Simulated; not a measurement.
# Run report: C₈H₉NO, geometry relaxation

The run: geometry relaxation of C₈H₉NO, SMILES CC(=O)c1ccccc1N. Method and program: RKS PBE-D4/def2-SVP.

The geometry comes from this level: GFN2-xTB. Figures and captions count atoms from 1; the log counts them from 0 in places.

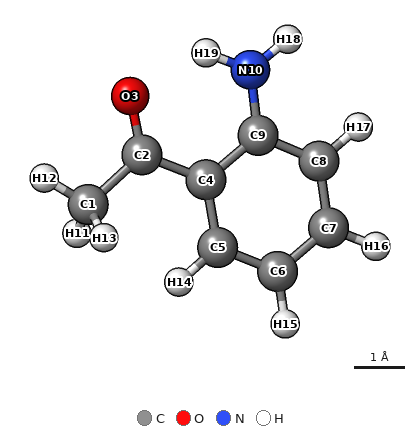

Figure 1. The starting structure (ball-and-stick view, seen at a tilt; atoms are numbered from 1 in the order of the input). Bond lengths as drawn: C–C 1.37 to 1.51 Å, C–H 1.08 to 1.10 Å, C–N 1.35 Å, C–O 1.23 Å and H–N 1.00 to 1.01 Å.

Input:
```yaml
crystal:
  periodic: [false, false, false]
  atoms:
    - { symbol: C, position_ang: [2.59387, -1.13755, 0.31662] }
    - { symbol: C, position_ang: [1.6702, 0.05434, 0.20173] }
    - { symbol: O, position_ang: [2.14555, 1.18223, 0.26014] }
    - { symbol: C, position_ang: [0.24126, -0.20252, 0.02632] }
    - { symbol: C, position_ang: [-0.26361, -1.50877, -0.04814] }
    - { symbol: C, position_ang: [-1.60443, -1.76216, -0.21281] }
    - { symbol: C, position_ang: [-2.50002, -0.69906, -0.31071] }
    - { symbol: C, position_ang: [-2.04438, 0.5925, -0.24198] }
    - { symbol: C, position_ang: [-0.67776, 0.87724, -0.0735] }
    - { symbol: "N", position_ang: [-0.26555, 2.15724, -0.00892] }
    - { symbol: H, position_ang: [2.32737, -1.75472, 1.1606] }
    - { symbol: H, position_ang: [3.61114, -0.7757, 0.44537] }
    - { symbol: H, position_ang: [2.54137, -1.73995, -0.59727] }
    - { symbol: H, position_ang: [0.41433, -2.34374, 0.02582] }
    - { symbol: H, position_ang: [-1.96332, -2.77861, -0.26613] }
    - { symbol: H, position_ang: [-3.55475, -0.89268, -0.44152] }
    - { symbol: H, position_ang: [-2.7341, 1.42131, -0.31824] }
    - { symbol: H, position_ang: [-0.92852, 2.90717, -0.07446] }
    - { symbol: H, position_ang: [0.72458, 2.32763, 0.11414] }
basis:
  gaussian: { orbitals: def2-SVP }
hamiltonian:
  xc: pbe
  dispersion: d4
relax:
  f_tol: 0.03
  max_steps: 200
```

Command:
```bash
dft run input.yaml --threads 8 --pin off --max-ram 22528MiB --backend cpu --events-out ev --progress --plain --runs-dir out
```

Output:
```
The last accepted step is kept in [file] (removed where the run ends without a failure and the disk answers)
Engine: dft, x86_64-unknown-linux-gnu
Functional definition: PBE
  parameter kappa = 0.804
  parameter beta = 0.06672455060314922
  exchange = pbe_x(kappa = kappa, mu = beta*pi^2/3)
  correlation = pbe_c(beta = beta)
2101 factors; their error is unknown
mean field evaluation 1: about -11939.4709 eV, gradient 8.4e1 eV
mean field evaluation 2: about -11924.9319 eV, gradient 1.2e2 eV
mean field evaluation 4: about -11956.5303 eV, gradient 1.2e1 eV
mean field evaluation 8: about -11956.8401 eV, gradient 1.7e-1 eV
mean field evaluation 16: about -11956.7049 eV, gradient 3.3e-3 eV
mean field -11956.70488806 eV, -439.4008000907 hartree, gradient 2.2e-5 eV, S^2 0.000000; 0 other end points of the search recorded, 0 dependent functions left out
the calculation of the forces begins
reference -11956.70492691 eV, -439.4008015184 hartree; 36, 36 occupied and 149, 149 virtual orbitals, 2101 factors
relax step   1: F+E_penalty+E_count = -11957.26842281 eV  Δ(F+E_penalty+E_count) = +0.000e0 eV  max|allowed force component| = 1.307e0 eV/Å  Δτ_max = 0.0000 Å  (35 SCF iters, accepted)
these checks for a lower state are left out or cut short: starts, cluster_reference, orbital_swaps, neighbouring_geometries, increment
2101 factors; their error is unknown
mean field -11956.84561455 eV, -439.4059716938 hartree, gradient 2.1e-5 eV, S^2 0.000000; 0 other end points of the search recorded, 0 dependent functions left out
the calculation of the forces begins
reference -11956.84565389 eV, -439.4059731392 hartree; 36, 36 occupied and 149, 149 virtual orbitals, 2101 factors
relax step   2: F+E_penalty+E_count = -11957.40328110 eV  Δ(F+E_penalty+E_count) = -1.349e-1 eV  max|allowed force component| = 3.132e-1 eV/Å  Δτ_max = 0.0446 Å  (34 SCF iters, accepted)
these checks for a lower state are left out or cut short: starts, cluster_reference, orbital_swaps, neighbouring_geometries, increment
2101 factors; their error is unknown
mean field evaluation 32: about -11956.9997 eV, gradient 6.0e-3 eV
mean field -11956.86024709 eV, -439.4065094298 hartree, gradient 2.1e-5 eV, S^2 0.000000; 0 other end points of the search recorded, 0 dependent functions left out
the calculation of the forces begins
reference -11956.86028662 eV, -439.4065108823 hartree; 36, 36 occupied and 149, 149 virtual orbitals, 2101 factors
relax step   3: F+E_penalty+E_count = -11957.41592623 eV  Δ(F+E_penalty+E_count) = -1.265e-2 eV  max|allowed force component| = 8.147e-2 eV/Å  Δτ_max = 0.0226 Å  (35 SCF iters, accepted)
these checks for a lower state are left out or cut short: starts, cluster_reference, orbital_swaps, neighbouring_geometries, increment
2101 factors; their error is unknown
mean field -11956.86075152 eV, -439.4065279670 hartree, gradient 2.2e-5 eV, S^2 0.000000; 0 other end points of the search recorded, 0 dependent functions left out
the calculation of the forces begins
reference -11956.86079106 eV, -439.4065294203 hartree; 36, 36 occupied and 149, 149 virtual orbitals, 2101 factors
relax step   4: F+E_penalty+E_count = -11957.41637854 eV  Δ(F+E_penalty+E_count) = -4.523e-4 eV  max|allowed force component| = 1.472e-1 eV/Å  Δτ_max = 0.0136 Å  (35 SCF iters, accepted)
these checks for a lower state are left out or cut short: starts, cluster_reference, orbital_swaps, neighbouring_geometries, increment
2101 factors; their error is unknown
mean field -11956.86152303 eV, -439.4065563194 hartree, gradient 2.2e-5 eV, S^2 0.000000; 0 other end points of the search recorded, 0 dependent functions left out
the calculation of the forces begins
reference -11956.86156258 eV, -439.4065577728 hartree; 36, 36 occupied and 149, 149 virtual orbitals, 2101 factors
relax step   5: F+E_penalty+E_count = -11957.41730959 eV  Δ(F+E_penalty+E_count) = -9.310e-4 eV  max|allowed force component| = 4.241e-2 eV/Å  Δτ_max = 0.0082 Å  (36 SCF iters, accepted)
these checks for a lower state are left out or cut short: starts, cluster_reference, orbital_swaps, neighbouring_geometries, increment
2101 factors; their error is unknown
mean field -11956.86162552 eV, -439.4065600858 hartree, gradient 2.2e-5 eV, S^2 0.000000; 0 other end points of the search recorded, 0 dependent functions left out
the calculation of the forces begins
reference -11956.86166506 eV, -439.4065615390 hartree; 36, 36 occupied and 149, 149 virtual orbitals, 2101 factors
relax step   6: F+E_penalty+E_count = -11957.41760000 eV  Δ(F+E_penalty+E_count) = -2.904e-4 eV  max|allowed force component| = 9.443e-3 eV/Å  Δτ_max = 0.0112 Å  (36 SCF iters, accepted)
2101 factors; their error is unknown
mean field evaluation 64: about -11956.8616 eV, gradient 2.2e-5 eV
```

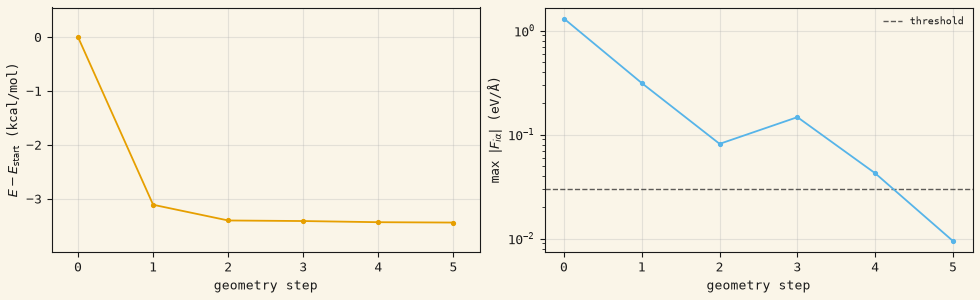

Figure 2. Progress of the relaxation, step by step (the first geometry is step 0 here and step 1 in the log).

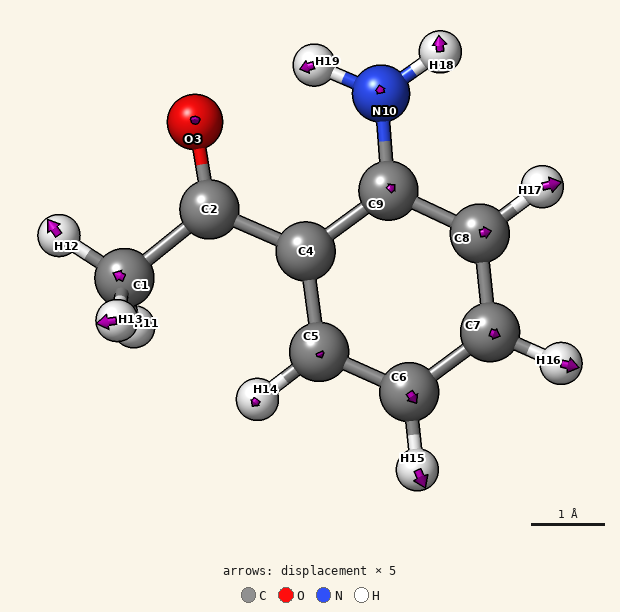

Figure 3. The starting structure with the displacements as pink arrows, magnified 5 times (ball-and-stick view, seen at a tilt). The two geometries are laid on each other by the best rigid fit. Over 5 geometry steps the energy falls by 3.44 kcal/mol. The largest force component goes from 1.3 to 0.0094 eV/Å. H13 moves most after the best rigid fit: 0.061 Å. Largest moves by element: H 0.061 Å, C 0.040 Å, N 0.026 Å, O 0.024 Å. Distances before and after: C1–H11 1.079 → 1.109 Å, C4–C9 1.421 → 1.444 Å, C5–H14 1.078 → 1.099 Å, N10–H19 1.012 → 1.033 Å. (Atoms are counted from 1 in the order of the input.)

```
mean field -11956.86162552 eV, -439.4065600858 hartree, gradient 2.2e-5 eV, S^2 0.000000; 1 other end points of the search recorded, 0 dependent functions left out
the calculation of the forces begins
reference -11956.86166506 eV, -439.4065615390 hartree; 36, 36 occupied and 149, 149 virtual orbitals, 2101 factors
Total energy: -11957.41763955 eV, -439.4269932246 hartree
Atom 0 at     2.630318    -1.131089     0.312715 Å, force    -0.001364     0.000927    -0.000203 eV/Å
Atom 1 at     1.676750     0.049746     0.206636 Å, force    -0.003149    -0.004669    -0.001317 eV/Å
Atom 2 at     2.148274     1.200226     0.275086 Å, force     0.001973     0.004111     0.000424 eV/Å
Atom 3 at     0.234357    -0.203357     0.027586 Å, force     0.000390    -0.000988    -0.000513 eV/Å
Atom 4 at    -0.276492    -1.524581    -0.048187 Å, force    -0.002522    -0.000203     0.000287 eV/Å
Atom 5 at    -1.633383    -1.789386    -0.216137 Å, force     0.002758    -0.000612    -0.000237 eV/Å
Atom 6 at    -2.531873    -0.703723    -0.314319 Å, force    -0.000191     0.001569    -0.000466 eV/Å
Atom 7 at    -2.076118     0.607943    -0.245641 Å, force    -0.001043    -0.003769    -0.000303 eV/Å
Atom 8 at    -0.691884     0.900202    -0.074417 Å, force    -0.002311    -0.001173     0.000250 eV/Å
Atom 9 at    -0.254667     2.180912    -0.008733 Å, force     0.008600     0.009443     0.001248 eV/Å
Atom 10 at     2.374878    -1.783202     1.172610 Å, force     0.001288    -0.001185     0.000248 eV/Å
Atom 11 at     3.653816    -0.737637     0.445592 Å, force    -0.002310     0.002791    -0.000008 eV/Å
Atom 12 at     2.597531    -1.762491    -0.598514 Å, force    -0.001310    -0.000241     0.000317 eV/Å
Atom 13 at     0.424571    -2.367783     0.028579 Å, force     0.000573    -0.000689     0.000029 eV/Å
Atom 14 at    -1.998741    -2.824729    -0.271398 Å, force    -0.000554    -0.000145     0.000272 eV/Å
Atom 15 at    -3.608705    -0.892445    -0.447220 Å, force     0.000289    -0.000691     0.000079 eV/Å
Atom 16 at    -2.785430     1.447197    -0.323516 Å, force     0.000015     0.000102     0.000039 eV/Å
Atom 17 at    -0.913250     2.952571    -0.080243 Å, force     0.008199    -0.006647     0.000630 eV/Å
Atom 18 at     0.763280     2.305827     0.116583 Å, force    -0.009333     0.002068    -0.000777 eV/Å
Dipole moment:    -0.286360    -0.033836    -0.034958 e Å
```

Trajectory as extended XYZ (Å, eV, eV/Å), 6 frames, from step=1 to step=6:
```
19
Properties=species:S:1:pos:R:3:forces:R:3 step=1 energy=-11957.26842
C     2.5939   -1.1376    0.3166   -0.0033   0.4757  -0.5116
C     1.6702    0.0543    0.2017   -0.1180  -0.9861   0.0297
O     2.1456    1.1822    0.2601    0.5027   1.3071   0.0666
C     0.2413   -0.2025    0.0263    0.2177   0.0213   0.0196
C    -0.2636   -1.5088   -0.0481    0.0881   0.0556   0.0200
C    -1.6044   -1.7622   -0.2128   -0.1784  -0.3702  -0.0259
C    -2.5000   -0.6991   -0.3107   -0.0516  -0.0842  -0.0077
C    -2.0444    0.5925   -0.2420   -0.1186   0.1742  -0.0153
C    -0.6778    0.8772   -0.0735    0.0588   0.3946   0.0140
N    -0.2656    2.1572   -0.0089   -0.0209   0.1322  -0.0043
H     2.3274   -1.7547    1.1606   -0.2471  -0.6714   0.7277
H     3.6111   -0.7757    0.4454    0.5514   0.2186   0.0623
H     2.5414   -1.7400   -0.5973    0.0131  -0.3518  -0.2804
H     0.4143   -2.3437    0.0258    0.4941  -0.5561   0.0523
H    -1.9633   -2.7786   -0.2661   -0.2325  -0.7046  -0.0369
H    -3.5547   -0.8927   -0.4415   -0.7283  -0.1084  -0.0884
H    -2.7341    1.4213   -0.3182   -0.4844   0.5616  -0.0512
H    -0.9285    2.9072   -0.0745   -0.4434   0.4498  -0.0456
H     0.7246    2.3276    0.1141    0.7006   0.0418   0.0751
19
Properties=species:S:1:pos:R:3:forces:R:3 step=2 energy=-11957.40328
C     2.6212   -1.1393    0.3157   -0.0122   0.1989  -0.1404
C     1.6802    0.0506    0.2074   -0.0307  -0.2634  -0.0249
O     2.1554    1.1934    0.2686    0.0940   0.3132   0.0249
C     0.2393   -0.2028    0.0277    0.1073  -0.0219   0.0268
C    -0.2712   -1.5200   -0.0474    0.0068   0.0326  -0.0033
C    -1.6239   -1.7802   -0.2150   -0.0622  -0.1374  -0.0086
C    -2.5233   -0.7024   -0.3129    0.0305  -0.0065   0.0040
C    -2.0645    0.6030   -0.2436   -0.0600   0.0284  -0.0042
C    -0.6849    0.8917   -0.0735    0.0103   0.2129  -0.0019
N    -0.2635    2.1774   -0.0104   -0.0431   0.0571  -0.0042
H     2.3572   -1.7821    1.1683   -0.0615  -0.1993   0.1964
H     3.6447   -0.7593    0.4495    0.1402   0.0636   0.0246
H     2.5827   -1.7565   -0.6002   -0.0020  -0.1122  -0.0753
H     0.4193   -2.3641    0.0270    0.1529  -0.1396   0.0191
H    -1.9870   -2.8109   -0.2705   -0.0575  -0.1757  -0.0085
H    -3.5934   -0.8949   -0.4452   -0.1970  -0.0140  -0.0239
H    -2.7654    1.4421   -0.3203   -0.1344   0.1402  -0.0150
H    -0.9298    2.9380   -0.0775   -0.1276   0.0903  -0.0171
H     0.7402    2.3404    0.1096    0.2461  -0.0671   0.0314
19
Properties=species:S:1:pos:R:3:forces:R:3 step=3 energy=-11957.41593
C     2.6310   -1.1365    0.3144    0.0041   0.0296  -0.0392
C     1.6818    0.0486    0.2020   -0.0426  -0.0481   0.0738
O     2.1543    1.1969    0.2725    0.0049   0.0411  -0.0231
C     0.2369   -0.2034    0.0269    0.0398  -0.0181  -0.0281
C    -0.2749   -1.5244   -0.0495   -0.0168   0.0007   0.0069
C    -1.6323   -1.7883   -0.2157   -0.0071  -0.0123  -0.0014
C    -2.5319   -0.7034   -0.3125    0.0290  -0.0051   0.0021
C    -2.0739    0.6075   -0.2439   -0.0066  -0.0060  -0.0011
C    -0.6891    0.8984   -0.0744   -0.0040   0.0707   0.0016
N    -0.2593    2.1833   -0.0106   -0.0420   0.0440  -0.0039
H     2.3668   -1.7915    1.1691   -0.0031   0.0002   0.0037
H     3.6544   -0.7454    0.4563   -0.0057  -0.0025   0.0010
H     2.6043   -1.7629   -0.6007    0.0012  -0.0068   0.0064
H     0.4233   -2.3699    0.0268    0.0113   0.0096  -0.0029
H    -1.9972   -2.8241   -0.2706   -0.0007   0.0046   0.0004
H    -3.6085   -0.8936   -0.4443   -0.0021   0.0089   0.0001
H    -2.7808    1.4490   -0.3210   -0.0041  -0.0072   0.0003
H    -0.9232    2.9504   -0.0811   -0.0177  -0.0217  -0.0027
H     0.7516    2.3334    0.1134    0.0623  -0.0815   0.0062
19
Properties=species:S:1:pos:R:3:forces:R:3 step=4 energy=-11957.41638
C     2.6315   -1.1342    0.3130   -0.0049  -0.0033   0.0509
C     1.6785    0.0487    0.2151   -0.0054  -0.0106  -0.1472
O     2.1521    1.1983    0.2735   -0.0133   0.0020   0.0497
C     0.2353   -0.2036    0.0291    0.0134  -0.0068   0.0508
C    -0.2763   -1.5249   -0.0463   -0.0078  -0.0059  -0.0066
C    -1.6335   -1.7897   -0.2159    0.0038   0.0063  -0.0001
C    -2.5322   -0.7037   -0.3147    0.0106  -0.0030   0.0021
C    -2.0753    0.6080   -0.2461    0.0039  -0.0062  -0.0031
C    -0.6904    0.8997   -0.0748   -0.0035   0.0243   0.0055
N    -0.2570    2.1827   -0.0102   -0.0308   0.0428  -0.0032
H     2.3767   -1.7919    1.1698    0.0124   0.0092  -0.0157
H     3.6556   -0.7412    0.4465   -0.0152  -0.0068  -0.0001
H     2.5975   -1.7611   -0.6020   -0.0072   0.0178   0.0101
H     0.4243   -2.3693    0.0298   -0.0086   0.0173   0.0058
H    -1.9987   -2.8257   -0.2709    0.0043   0.0179  -0.0010
H    -3.6094   -0.8928   -0.4478    0.0161   0.0062   0.0022
H    -2.7838    1.4487   -0.3239    0.0091  -0.0166  -0.0003
H    -0.9184    2.9522   -0.0822   -0.0036  -0.0246  -0.0011
H     0.7567    2.3238    0.1150    0.0268  -0.0600   0.0016
19
Properties=species:S:1:pos:R:3:forces:R:3 step=5 energy=-11957.41731
C     2.6311   -1.1324    0.3132   -0.0020  -0.0046   0.0144
C     1.6778    0.0493    0.2080   -0.0153  -0.0118  -0.0272
O     2.1496    1.1995    0.2735    0.0023  -0.0017   0.0103
C     0.2346   -0.2040    0.0278    0.0159  -0.0018   0.0136
C    -0.2768   -1.5252   -0.0475   -0.0021  -0.0063  -0.0050
C    -1.6339   -1.7900   -0.2159    0.0053   0.0064   0.0014
C    -2.5323   -0.7038   -0.3140    0.0022  -0.0005   0.0012
C    -2.0758    0.6079   -0.2452    0.0029  -0.0044   0.0007
C    -0.6910    0.8996   -0.0743   -0.0014   0.0137  -0.0029
N    -0.2551    2.1813   -0.0098   -0.0297   0.0408  -0.0017
H     2.3737   -1.7890    1.1699    0.0049   0.0132  -0.0125
H     3.6542   -0.7385    0.4503   -0.0090  -0.0039  -0.0018
H     2.6009   -1.7604   -0.6008   -0.0008   0.0071   0.0058
H     0.4243   -2.3689    0.0286   -0.0068   0.0099   0.0015
H    -1.9994   -2.8256   -0.2712    0.0024   0.0114   0.0005
H    -3.6095   -0.8924   -0.4465    0.0112   0.0028   0.0007
H    -2.7847    1.4480   -0.3228    0.0063  -0.0105   0.0003
H    -0.9147    2.9522   -0.0812   -0.0043  -0.0174  -0.0010
H     0.7602    2.3164    0.1149    0.0180  -0.0424   0.0018
19
Properties=species:S:1:pos:R:3:forces:R:3 step=6 energy=-11957.41760
C     2.6303   -1.1311    0.3127   -0.0014   0.0009  -0.0002
C     1.6767    0.0497    0.2066   -0.0031  -0.0047  -0.0013
O     2.1483    1.2002    0.2751    0.0020   0.0041   0.0004
C     0.2344   -0.2034    0.0276    0.0004  -0.0010  -0.0005
C    -0.2765   -1.5246   -0.0482   -0.0025  -0.0002   0.0003
C    -1.6334   -1.7894   -0.2161    0.0028  -0.0006  -0.0002
C    -2.5319   -0.7037   -0.3143   -0.0002   0.0016  -0.0005
C    -2.0761    0.6079   -0.2456   -0.0010  -0.0038  -0.0003
C    -0.6919    0.9002   -0.0744   -0.0023  -0.0012   0.0003
N    -0.2547    2.1809   -0.0087    0.0086   0.0094   0.0012
H     2.3749   -1.7832    1.1726    0.0013  -0.0012   0.0002
H     3.6538   -0.7376    0.4456   -0.0023   0.0028   0.0000
H     2.5975   -1.7625   -0.5985   -0.0013  -0.0002   0.0003
H     0.4246   -2.3678    0.0286    0.0006  -0.0007   0.0000
H    -1.9987   -2.8247   -0.2714   -0.0006  -0.0001   0.0003
H    -3.6087   -0.8924   -0.4472    0.0003  -0.0007   0.0001
H    -2.7854    1.4472   -0.3235    0.0000   0.0001   0.0000
H    -0.9133    2.9526   -0.0802    0.0082  -0.0066   0.0006
H     0.7633    2.3058    0.1166   -0.0093   0.0021  -0.0008
```

Key numbers:

```json
{"quantity": "outcome", "value": "converged"}
{"quantity": "total energy", "value": "−11957.4176 eV"}
{"quantity": "mean-field energy", "value": "−11956.8617 eV"}
{"quantity": "SCF solution under orbital rotations", "value": "stable"}
{"quantity": "largest force (length of the vector) at the end", "value": "0.013 eV/Å"}
{"quantity": "hardware", "value": "8 threads of Intel Xeon @ 2.50GHz (Skylake/Cascade Lake), 160 GiB of memory available, shared host"}
{"quantity": "wall time", "value": "15 s (CPU time 98 s)"}
{"quantity": "peak memory", "value": "0.34 GiB"}
```
